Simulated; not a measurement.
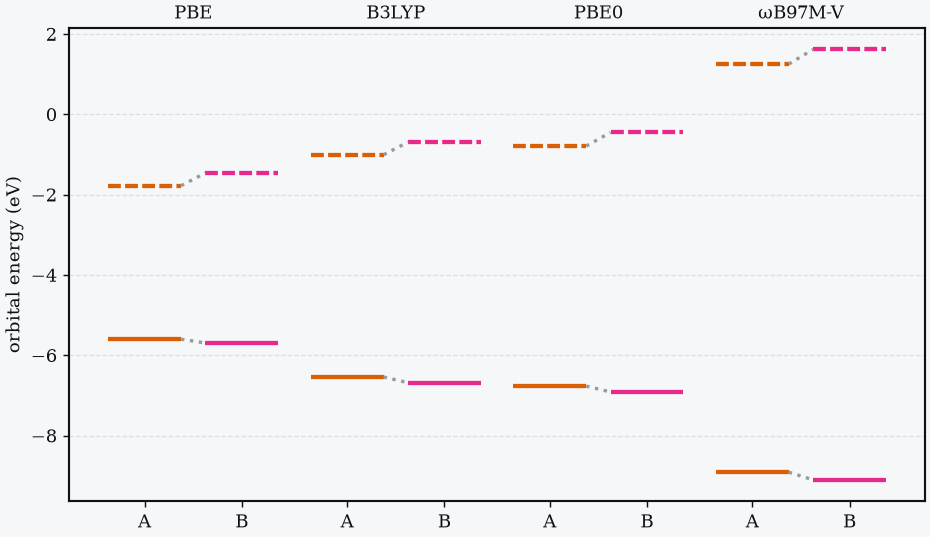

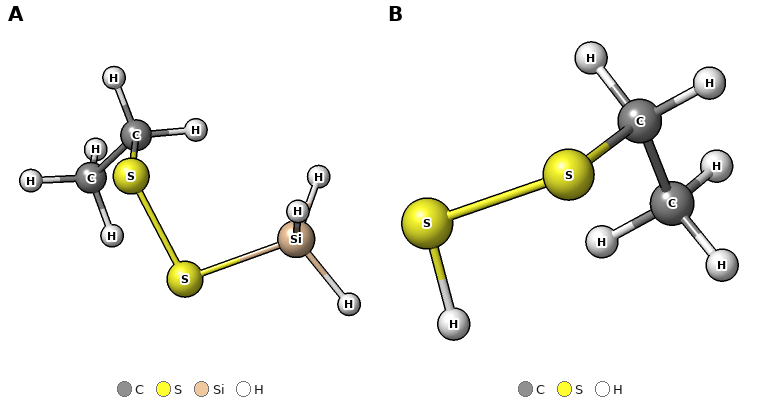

One change: A, C₂H₈S₂Si (SMILES CCSS[SiH3]), becomes B, C₂H₆S₂ (SMILES CCSS). SiH₃ on S is replaced by H. HOMO (solid) and LUMO (dashed) computed in def2-TZVPP at PBE0-D4/def2-TZVP geometries, both minima by their frequencies, gas phase. Empty levels above zero depend strongly on the basis.

Q: What does the change do to HOMO and LUMO?

A: PBE: the HOMO falls by 0.09 eV, the LUMO rises by 0.32 eV, and the separation goes from 3.82 to 4.23 eV. B3LYP: the HOMO falls by 0.14 eV, the LUMO rises by 0.31 eV, and the separation goes from 5.54 to 5.99 eV. PBE0: the HOMO falls by 0.15 eV, the LUMO rises by 0.34 eV, and the separation goes from 5.98 to 6.46 eV. ωB97M-V: the HOMO falls by 0.19 eV, the LUMO rises by 0.36 eV, and the separation goes from 10.17 to 10.72 eV.

Q: Do the functionals agree on the effect?

A: They agree on the direction for both levels; the HOMO shift lies between −0.19 and −0.09 eV and the LUMO shift between 0.31 and 0.36 eV, while the separations themselves differ by up to 6.5 eV between functionals.

Known limits of this run: one conformer of each flexible molecule.
